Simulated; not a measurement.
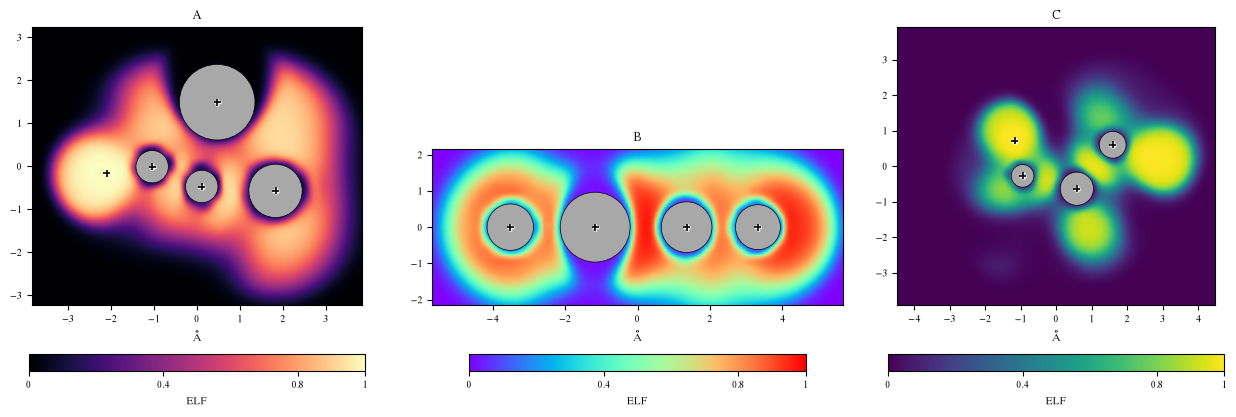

The electron localisation function of 3 systems, each on a plane through atoms (crosses mark nuclei in the plane; grey discs cover the cores).

Level of theory: isolated molecule in a Gaussian basis; Kohn-Sham density functional theory, functional PBE0.

System 1: C₂H₁₁B₂N, the plane of atoms B3, N5 and H11. Geometry: B3LYP/6-31G*.

```yaml
atoms:
  - { symbol: C, position_ang: [-0.7056, 2.0931, -1.4829] }
  - { symbol: C, position_ang: [-1.4056, -1.2739, -0.1686] }
  - { symbol: B, position_ang: [0.3336, 1.2910, -0.5750] }
  - { symbol: B, position_ang: [-0.0394, -0.5029, 0.1253] }
  - { symbol: N, position_ang: [0.8057, -0.0989, -1.1368] }
  - { symbol: H, position_ang: [-1.5098, 1.4695, -1.8970] }
  - { symbol: H, position_ang: [-1.1842, 2.9054, -0.9228] }
  - { symbol: H, position_ang: [-0.1872, 2.5615, -2.3315] }
  - { symbol: H, position_ang: [1.2270, 1.8759, -0.0283] }
  - { symbol: H, position_ang: [1.8004, -0.2913, -1.0998] }
  - { symbol: H, position_ang: [0.4206, -0.3703, -2.0372] }
  - { symbol: H, position_ang: [0.6602, -0.8502, 1.0358] }
  - { symbol: H, position_ang: [-0.3483, 0.7669, 0.4664] }
  - { symbol: H, position_ang: [-1.2028, -2.3234, -0.4249] }
  - { symbol: H, position_ang: [-1.9912, -0.8450, -0.9934] }
  - { symbol: H, position_ang: [-2.0561, -1.2885, 0.7142] }
```

System 2: C₂H₂LiP, the plane of atoms C1, C2 and Li3. Geometry: PBE0-D4/def2-TZVP.

```xyz
6

C    -0.7722    2.8204    1.2355
C     0.3074    3.0396    0.6600
Li   -1.3980    3.5337   -0.5185
P    -2.4562    2.8669    1.6176
H    -2.6966    1.5039    1.2753
H     1.3785    3.0632    0.6797
```

System 3: BrMgPSi (SMILES P#[Si][Mg][Br]), a plane that holds the molecular axis. Geometry: PBE0-D3(BJ)/def2-SVP.

```yaml
atoms:
  - { symbol: Br, position_ang: [0.0000, 0.0000, -3.5107] }
  - { symbol: Mg, position_ang: [0.0000, 0.0000, -1.1691] }
  - { symbol: P, position_ang: [0.0000, 0.0000, 3.3244] }
  - { symbol: Si, position_ang: [0.0000, 0.0000, 1.3554] }
```

**Which map belongs to which system?**

Panel A is system 2, C₂H₂LiP: the plane holds C, Li, P and H. C–C (1.24 Å): the ELF peaks at about 0.85 between the atoms; a multiple bond. Panel B is system 3, BrMgPSi: the plane holds Br, Mg, P and Si. Si–P (1.97 Å): the ELF peaks at about 0.80 between the atoms; a covalent bond. Panel C is system 1, C₂H₁₁B₂N: the plane holds C, B, N and H. B–N (1.57 Å): the ELF peaks at about 0.95 between the atoms: a shared but strongly polarised pair.

Run times: 3 timed runs behind this (inputs of 4 to 16 atoms) took 2.8 to 7.8 s of wall time each, on 2 threads of Arm Neoverse V1. Launch command: `dft run input.yaml --threads 2 --pin off --max-ram 4350MiB --events-out events.jsonl --progress --plain --runs-dir runs`. The hosts were shared, so the times are rough. The program was a development build.
